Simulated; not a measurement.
Run report: Zn2C, single-point calculation

System: Zn2C (I4/mmm, 3 atoms in the cell).
Method: DFT, PBE, plane waves, PAW, no spin polarisation.

The structure was built on a prototype by a generator. The geometry comes from this level: r2SCAN (a point of a series of strains). It belongs to a series of runs on one base structure; here: epitaxial_xy strain +1.0%.

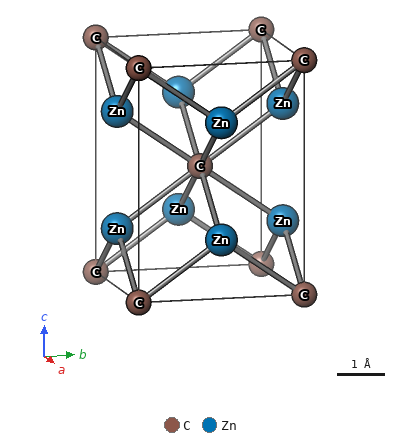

Fig. 1: The structure (ball-and-stick view of the cell 2 times as large as that of the calculation, set on its symmetry axes, seen slightly off an axis). Near neighbours in the crystal (not all of them lie inside the picture): C has 8 Zn at 2.24 Å; Zn has 4 C at 2.24 Å.

The input:
```yaml
crystal:
  lattice:
    - [0.0, 2.6037285238, 2.5674227806]
    - [2.6037285238, 0.0, 2.5674227806]
    - [2.6037285238, 2.6037285238, 0.0]
  atoms:
    - { symbol: C, position: [0.0, 0.0, 0.0] }
    - { symbol: Zn, position: [0.25, 0.25, 0.25] }
    - { symbol: Zn, position: [0.75, 0.75, 0.75] }
kpoints:
  mp_grid: { grid: [8, 8, 8] }
  band_path:
    path:
      - [0.0, 0.0, 0.0]
      - [0.5, 0.0, 0.5]
      - [0.625, 0.25, 0.625]
      - [0.375, 0.375, 0.75]
      - [0.5, 0.5, 0.5]
      - [0.5, 0.25, 0.75]
      - [-0.010091, 0.0, -0.010091]
      - [-0.007975, -0.00651, -0.014486]
    npoints: 1
hamiltonian:
  xc: pbe
scf:
  occupations: { method: fermi_dirac, width: 0.02 }
  n_extra_bands: 4
output:
  forces: true
  stress: true
  eigenvalues: true
  write_density: true
  write_potential: true
  elf: true
  volumetric_format: npy
```

Machine: 2 threads of Intel Xeon (Granite Rapids), 192 GiB of memory available, shared host.

Launched with:
```bash
dft run input.yaml --threads 2 --pin off --max-ram 2211MiB --backend cpu --events-out ev --progress --plain --runs-dir out
```

Output:
```
scf.n_extra_bands = 4 over 14 filled bands (N_el = 28.0): the run solves 18 bands
Engine: dft, x86_64-unknown-linux-gnu
Pseudopotentials: kind: paw
Pseudopotential: C, paw, valence charge 4, recommended cutoff 420 eV (normal), C.paw
Pseudopotential: Zn, paw, valence charge 12, recommended cutoff 420 eV (normal), Zn.paw
Functional definition: PBE
  parameter kappa = 0.804
  parameter beta = 0.06672455060314922
  exchange = pbe_x(kappa = kappa, mu = beta*pi^2/3)
  correlation = pbe_c(beta = beta)
Crystal: 3 atoms, lattice volume = 34.811 Å³
Basis set: ecut = 420 eV, 685 PW (Γ), exchange–correlation on 50×50×50 points (8 copies of the dense FFT grid, shifted against one another)
Bands: 18, of which v1, the nominal top of the filled ones, is band 14 counted from 1 (13 counted from 0)
Symmetry: 16 space group operations
Space group: I4/mmm (ITA 139), of the structure as read, at distance tolerance 3.3e-5 Å
k-points: 59 of 512
Non-local potential: C, projectors of the file, l = 0: 2, l = 1: 2, l = 2: 1
Non-local potential: Zn, projectors of the file, l = 0: 2, l = 1: 2, l = 2: 3, l = 3: 1
PAW form: soft (Blöchl's): semilocal exchange-correlation on the pseudo side does not see the compensation charge
PAW one-centre angular grid: C, 110 points (default); XC on 64 Gauss nodes
PAW one-centre angular grid: Zn, 590 points (default); XC on 64 Gauss nodes
Initial density: superposition of atomic densities (neutral atoms: chi_scale 0, normalization atom), corrected by the library's trained network
Initial wavefunctions: pseudopotential atomic-orbital guess
Functional: x = pbe(κ = 0.804, μ = 0.2195149727645171), c = pbe(β = 0.06672455060314922)
SCF iter   1: F=—  HF=-6886.836498 eV  |F-HF|=—  |Δ(HF+E_count)|=         —  Δρ=1.46e-3  dr2=4.98e-4  ethr=1.77e-3  ⟨swp⟩=5.9  Hψ=4945  notcnv=0
preconditioner: auto → none  [insulator: Δε(μ)=0.074 eV  Ē_g=11.693 eV  σ=0.020 eV  W_gap=0.71  n_scr=14 (ndim 8)  ℏωp=33.3 eV  f_vac=0.005  D(μ)=0.06/eV (n_scr^D=0)  ε∞_Penn≈9.1]
SCF iter   2: F=—  HF=-6886.837384 eV  |F-HF|=—  |Δ(HF+E_count)|=   8.85e-4  Δρ=5.56e-4  dr2=5.25e-5  ethr=1.78e-6  ⟨swp⟩=2.1  Hψ=2387  notcnv=0
SCF iter   3: F=—  HF=-6886.837457 eV  |F-HF|=—  |Δ(HF+E_count)|=   7.30e-5  Δρ=2.62e-4  dr2=7.89e-6  ethr=1.88e-7  ⟨swp⟩=2.0  Hψ=1774  notcnv=0
SCF iter   4: F=—  HF=-6886.837465 eV  |F-HF|=—  |Δ(HF+E_count)|=   8.71e-6  Δρ=9.33e-5  dr2=1.98e-6  ethr=2.82e-8  ⟨swp⟩=2.0  Hψ=1862  notcnv=0
SCF iter   5: F=—  HF=-6886.837464 eV  |F-HF|=—  |Δ(HF+E_count)|=   1.46e-6  Δρ=2.22e-5  dr2=1.07e-7  ethr=7.06e-9  ⟨swp⟩=2.0  Hψ=1828  notcnv=0
SCF iter   6: F=-6886.837464 eV  HF=-6886.837464 eV  |F-HF|=1.44e-10  |Δ(HF+E_count)|=   1.85e-8  Δρ=1.62e-6  dr2=5.17e-10  ethr=3.57e-10  ⟨swp⟩=7.6  Hψ=6647  notcnv=0
SCF 1 converged in 6 iterations: F = -6886.837464 eV  dr2 = 5.17e-10
  greatest PAW one-centre occupation: 0.982 electrons in one spin orbital (limit 2), on the Zn atom at site 2 (counted from 0), in its partial waves of l = 2
NSCF: frozen V_eff on 8 k-points
SCF converged after 6 iterations
Free energy (F): -6886.837464 eV
Harris-Foulkes:  -6886.837464 eV  (|F-HF|=1.44e-10)
Internal energy: -6886.837379 eV  (E = F + TS)
E sigma→0 (E₀):  -6886.837421 eV
Entropy (-TS):   -0.000085 eV (-0.028 meV/atom)
Fermi energy:    12.068730 eV
--- Per-component energies (eV) ---
  E_band       = 136.819137
  E_kinetic    = 348.452610
  E_local      = -3150.140203  (includes V_loc(G=0)·N_el)
  E_nonlocal   = 1252.954901
  E_hartree    = 1322.855408
  E_xc         = -322.793592
  E_vxc        = -164.150482  (∫ρ·V_xc dr)
  E_paw        = -3752.331857  (= ΣΔE_a)
  E_vpaw       = -796.006513  (= ΣTr[D̂ρ^β])
  E_aug_tail   = -0.000765  (compensation charges beyond the density's cutoff)
  E_ewald      = -2585.833882
  E_smearing   = -0.000085  (= −TS)
  E_closure    = 0.000000  (closes the sum)
  Σ components = -6886.837464   (vs F -6886.837464, Δ=0.00e0)
--- Forces (eV/Å), atoms counted from 1 ---
  atom   1  C     -0.00000000     0.00000000     0.00000000
  atom   2  Zn     0.00000000     0.00000000     0.00000000
  atom   3  Zn    -0.00000000     0.00000000     0.00000000
  max |Σ_I F_I| component: 2.37e-30 eV/Å
--- Stress (GPa, compression-positive) ---
        0.922081       0.000000       0.000000
        0.000000       0.922081       0.000000
        0.000000       0.000000       4.169450
  P = ⅓ Tr σ = 2.0045 GPa (20.045 kbar)
--- Band table (eV; the first three rows and the last of 59) ---
  k-point 0: bands = ["-1.8898", "3.3969", "3.3969", "3.4465", "3.5887", "3.6288", "4.8986", "4.9113", "4.9113", "5.2470", "5.2689", "11.8743", "12.0228", "12.0228", "12.0987", "16.1187", "16.2630", "16.2630"]
  k-point 1: bands = ["-1.6888", "3.3965", "3.4473", "3.4802", "3.6517", "3.6845", "4.8571", "4.8731", "4.8775", "5.1698", "5.1865", "10.3091", "11.7754", "11.8289", "12.8843", "16.0374", "16.6150", "16.6680"]
  k-point 2: bands = ["-1.1332", "3.4047", "3.5849", "3.6024", "3.8271", "3.8458", "4.7453", "4.7732", "4.7754", "4.9598", "4.9635", "8.2129", "11.3261", "11.3913", "13.0273", "16.5568", "17.2295", "17.2865"]
  k-point 58: bands = ["0.5310", "2.9699", "3.8087", "3.8813", "4.3104", "4.3104", "4.5043", "4.5945", "4.5945", "4.9432", "5.2226", "6.8696", "8.2928", "8.2928", "12.9147", "13.4286", "19.4668", "20.9854"]
```

File bands.tsv:
```
# k_distance	band_0	band_1	band_2	band_3	band_4	band_5	band_6	band_7	band_8	band_9	band_10	band_11	band_12	band_13	band_14	band_15	band_16	band_17
# fermi_ev = 12.068730
# lock_threshold_ev = 1e-6
# [0, 0, 0] at k_distance = 0.000000
# [0.5, 0, 0.5] at k_distance = 1.206575
# [0.625, 0.25, 0.625] at k_distance = 1.636190
# [0.375, 0.375, 0.75] at k_distance = 2.376815
# [0.5, 0.5, 0.5] at k_distance = 3.122669
# [0.5, 0.25, 0.75] at k_distance = 3.981900
# [-0.010091, 0, -0.010091] at k_distance = 5.352715
# [-0.007975, -0.00651, -0.014486] at k_distance = 5.369234
# levels_relative_to = fermi_ev
# free_energy_ev = -6886.837464
# largest_residual_norms_ev = 1.848e-3 9.538e-4 4.496e-4 1.792e-3 7.534e-4 4.091e-4 2.236e-3 9.396e-4 1.244e-3 7.761e-4 8.518e-4 1.013e-3 1.279e-3 1.906e-3 2.056e-3 2.162e-3 1.611e-3 2.328e-3
0.000000	-13.958552	-8.671790	-8.671790	-8.622275	-8.480020	-8.439902	-7.170177	-7.157480	-7.157480	-6.821698	-6.799798	-0.194384	-0.045949	-0.045949	0.029951	4.049982	4.194300	4.194300
1.206575	-11.561806	-9.181860	-8.305969	-8.106834	-7.735966	-7.694744	-7.634597	-7.522489	-7.489184	-7.118981	-6.825936	-5.343375	-3.695624	-3.666499	0.963788	1.599731	7.237466	8.757468
1.636190	-11.603559	-8.713283	-8.250421	-8.140268	-7.996014	-7.870714	-7.489813	-7.450375	-7.238946	-7.233846	-6.864321	-5.765169	-5.144249	-2.871658	1.606935	4.427125	6.417607	7.641308
2.376815	-11.591641	-8.646435	-8.324237	-8.100370	-7.999112	-7.911454	-7.453884	-7.427422	-7.245993	-7.239869	-6.858977	-5.805830	-5.002643	-2.968415	1.436503	4.259256	6.551322	7.610754
3.122669	-12.118672	-8.393816	-8.178844	-8.160384	-7.797491	-7.788070	-7.609606	-7.593897	-7.570946	-7.567585	-7.215372	-7.012301	-1.188017	-1.103208	0.754391	5.026991	5.200707	5.830000
3.981900	-11.542456	-8.506979	-8.420386	-8.149822	-7.876978	-7.838460	-7.541424	-7.498504	-7.322312	-7.288405	-6.746170	-4.975304	-4.870004	-4.828169	3.878727	5.004656	5.094798	5.186312
5.352715	-13.956790	-8.672447	-8.670866	-8.621472	-8.479681	-8.439261	-7.170692	-7.157968	-7.157443	-6.822723	-6.800151	-0.264456	-0.051366	0.024161	0.024851	4.055919	4.187666	4.200703
5.369234	-13.956719	-8.671997	-8.671320	-8.621441	-8.479665	-8.439236	-7.170713	-7.157802	-7.157628	-6.822750	-6.800181	-0.267810	-0.046715	0.023333	0.023912	4.056141	4.190238	4.198129
```

File rho_z.tsv:
```
# z_ang	rho[e/angstrom^3]
# format = dft-planar-average/11
# lattice	0.000000000	2.603728524	2.567422781
# lattice	2.603728524	0.000000000	2.567422781
# lattice	2.603728524	2.603728524	0.000000000
# sites	3
# site	6	0.000000000	0.000000000	0.000000000
# site	30	1.301864262	1.301864262	1.283711390
# site	30	3.905592786	3.905592786	3.851134171
0.000000	5.364524e-1
0.147289	5.483746e-1
0.294578	5.983487e-1
0.441867	7.297671e-1
0.589157	9.859067e-1
0.736446	1.313619e0
0.883735	1.510058e0
1.031024	1.396204e0
1.178313	1.040430e0
1.325602	6.710370e-1
1.472891	4.271777e-1
1.620180	3.057792e-1
1.767470	2.593120e-1
1.914759	2.593120e-1
2.062048	3.057792e-1
2.209337	4.271777e-1
2.356626	6.710370e-1
2.503915	1.040430e0
2.651204	1.396204e0
2.798493	1.510058e0
2.945783	1.313619e0
3.093072	9.859067e-1
3.240361	7.297671e-1
3.387650	5.983487e-1
3.534939	5.483746e-1
```

File v_z.tsv:
```
# z_ang	v_es[eV]	v_tot[eV]
# format = dft-planar-average/11
# xc	pbe
# density_cutoff_ev	1680
# datasets	C=:simpson_from_first_knot:soft	Zn=:simpson_from_first_knot:soft
# lattice	0.000000000	2.603728524	2.567422781
# lattice	2.603728524	0.000000000	2.567422781
# lattice	2.603728524	2.603728524	0.000000000
# sites	3
# site	6	0.000000000	0.000000000	0.000000000
# site	30	1.301864262	1.301864262	1.283711390
# site	30	3.905592786	3.905592786	3.851134171
0.000000	9.942874e-1	-1.147640e1
0.147289	1.193650e0	-1.135381e1
0.294578	1.647044e0	-1.106004e1
0.441867	2.208530e0	-1.062290e1
0.589157	2.901564e0	-9.959538e0
0.736446	3.580975e0	-9.161623e0
0.883735	4.097939e0	-8.363948e0
1.031024	4.573037e0	-7.489419e0
1.178313	5.156364e0	-6.405115e0
1.325602	5.862616e0	-5.148268e0
1.472891	6.661229e0	-3.757547e0
1.620180	7.332035e0	-2.469112e0
1.767470	7.662254e0	-1.721049e0
1.914759	7.662254e0	-1.721049e0
2.062048	7.332035e0	-2.469112e0
2.209337	6.661229e0	-3.757547e0
2.356626	5.862616e0	-5.148268e0
2.503915	5.156364e0	-6.405115e0
2.651204	4.573037e0	-7.489419e0
2.798493	4.097939e0	-8.363948e0
2.945783	3.580975e0	-9.161623e0
3.093072	2.901564e0	-9.959538e0
3.240361	2.208530e0	-1.062290e1
3.387650	1.647044e0	-1.106004e1
3.534939	1.193650e0	-1.135381e1
```

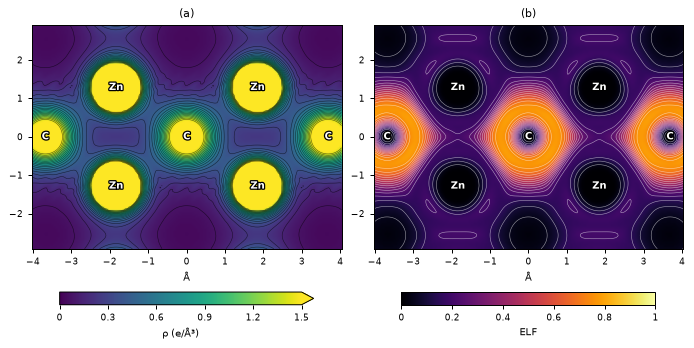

Fig. 2: (a) valence electron density; (b) electron localisation function on the (100) plane of the conventional cell. The section cuts through C and Zn sites. Zn–C (2.24 Å): ρ at the midpoint is about 0.42 e/Å³; the ELF is about 0.35 at the midpoint. Away from the nuclei the density in this plane falls to 0.03 e/Å³ at its lowest. Core electrons are frozen (PAW), so the fields are smoothed inside the atomic spheres.

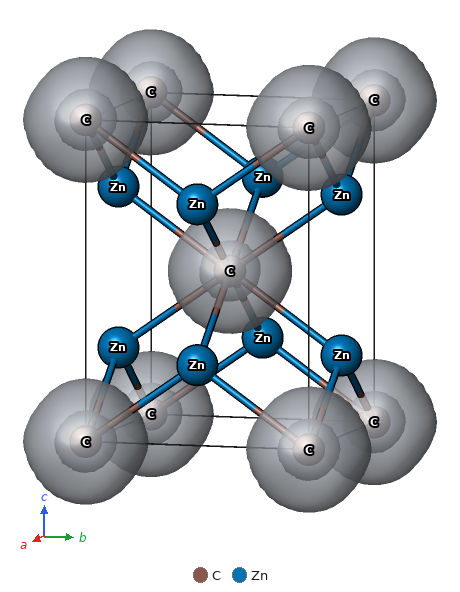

Fig. 3: Isosurface of the electron localisation function at 0.65 (grey), seen slightly off an axis. Core shells and regions of very low density are left out. Sticks mark near contacts. The outline is the cell set on symmetry axes. Values along the shortest contacts: Zn–C (2.24 Å): the ELF is about 0.35 at the midpoint.

Key numbers:

- outcome: converged
- space group (tolerance 0.01 Å): I4/mmm (139)
- electrons treated: 28
- free energy: −6886.8375 eV
- Fermi energy: 12.069 eV
- band gap: none (metallic)
- pressure: 2.00 GPa
- largest force (length of the vector): under 0.001 eV/Å
- wall time: 0.88 s (CPU time 1.6 s)
- peak memory: 0.39 GiB
